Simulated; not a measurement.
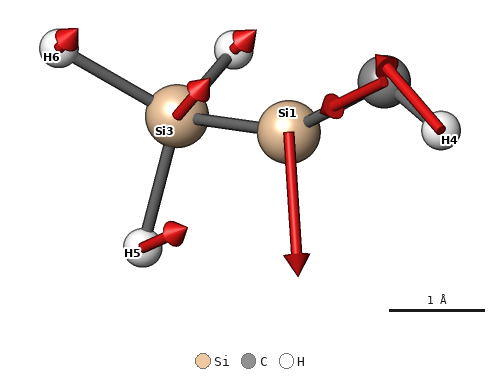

A relaxation of CH$_{4}$Si$_{2}$. The starting structure is drawn; red arrows show the displacements, at their true length. The two geometries are superimposed by the best rigid fit.

The picture is a ball-and-stick view, seen from a free direction.

All numbers below come from an electronic-structure code, RKS PBE-D4/def2-SVP.

Input file:
```yaml
crystal:
  periodic: [false, false, false]
  atoms:
    - {symbol: Si, position_ang: [-0.499611, -0.268012, -0.317783]}
    - {symbol: C, position_ang: [-1.692430, -1.388759, -0.331828]}
    - {symbol: Si, position_ang: [0.927062, 0.636423, 0.372875]}
    - {symbol: H, position_ang: [-2.435880, -1.627507, -1.048683]}
    - {symbol: H, position_ang: [1.307216, 1.655646, -0.644400]}
    - {symbol: H, position_ang: [0.592639, 1.337349, 1.641442]}
    - {symbol: H, position_ang: [2.096835, -0.250156, 0.613603]}
basis:
  gaussian: {orbitals: def2-SVP}
hamiltonian: {xc: pbe, dispersion: d4}
relax: {f_tol: 0.03, max_steps: 250}
```

Run as
```bash
dft run in.yaml --threads 2 --pin off --events-out ev --progress --plain --max-ram 4352MiB
```

Q: Describe the change and its energy.

A: Si1 moves most after the best rigid fit: 1.54 Å. Largest moves by element: Si 1.54 Å, H 1.35 Å, C 1.10 Å. Some distances before and after: C2–Si3 3.385 → 1.814 Å, Si1–H5 2.659 → 1.872 Å, Si1–Si3 1.825 → 2.556 Å, Si3–H5 1.489 → 1.616 Å. New bonds form: C2–Si3 (3.39 → 1.81 Å). Bond angles that change, for instance: C2–Si1–Si3 155.8° → 45.2°, Si1–Si3–H5 106.3° → 46.9°, Si1–Si3–H6 112.4° → 122.9°. The energy falls by 433.8 kJ/mol in 25 accepted moves (26 points after the start). The largest force component goes from 10 to 0.015 eV/Å. The line search rejected the trial step at point 23 of the run, counted from 0. The run took 27 s on 2 threads of Arm Neoverse V1 (shared host).
